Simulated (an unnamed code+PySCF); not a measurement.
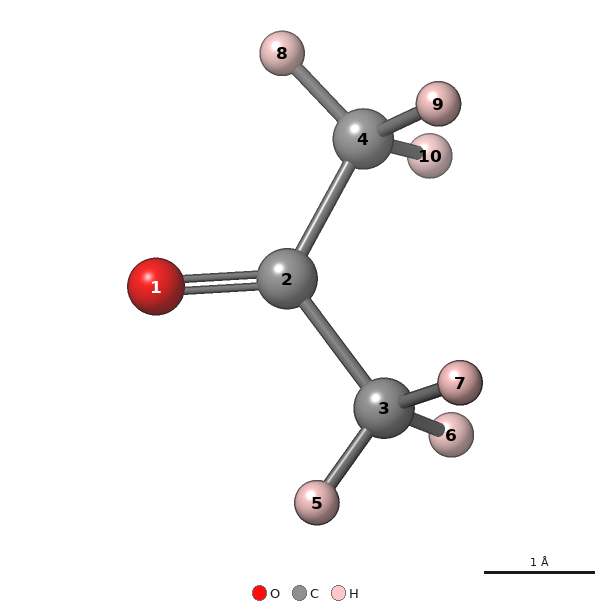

(Drawn from a calculation with the unnamed code+PySCF.)

Orthographic view. Atoms fade into the background with distance from the viewer. Geometry: a fixed input geometry, not necessarily a minimum.

Write a Z-matrix (Å, degrees) in the order of the atom numbers, with these reference atoms: 2 to 1; 3 to 2, 1; 4 to 2, 1, 3; 5 to 3, 2, 1; 6 to 3, 5, 2; 7 to 3, 5, 6; 8 to 4, 2, 1; 9 to 4, 8, 2; 10 to 4, 8, 9.

```
O  
C    1   1.207
C    2   1.511   1   121.8
C    2   1.511   1   121.8   3   180.0
H    3   1.097   2   109.7   1     0.0
H    3   1.102   5   109.7   2  -121.5
H    3   1.102   5   109.7   6  -117.0
H    4   1.097   2   109.7   1     0.0
H    4   1.102   8   109.7   2  -121.5
H    4   1.102   8   109.7   9  -117.0
```
